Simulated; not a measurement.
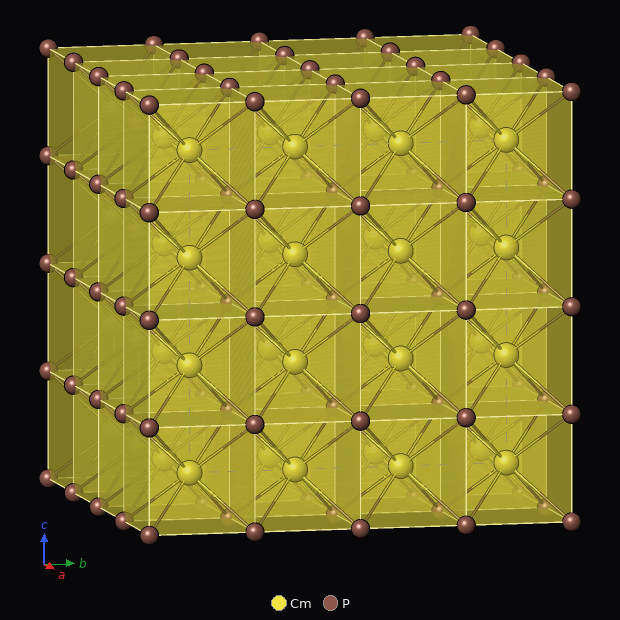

Polyhedra are drawn about Cm (bonds: Cm–P below 3.5 Å); other atoms are plain spheres.

System CmP (space group Pm-3m, No. 221); source of the atomic positions: the input geometry of an electronic-structure calculation (not necessarily at equilibrium); the starting structure was generated, so it need not be a known form of this composition.

What figure surrounds each Cm atom, and what does it share with the other drawn polyhedra?

Answer. Cm: CmP8 cube, sharing corners with eight neighbours, edges with twelve neighbours and faces with six neighbours.

What is the connectivity of the polyhedra: isolated, groups, chains, layers or framework?

Answer. They form a three-dimensional framework of corner-, edge- and face-sharing cubes.

How far apart are the centres of linked polyhedra?

Answer. Centre to centre across a shared corner: 6.22 Å; across a shared edge: 5.08 Å; across a shared face: 3.59 Å.

The PBE single point behind this (2 atoms in its input) needed 15 s of wall time on 2 threads (processor not recorded). The program was a development build.
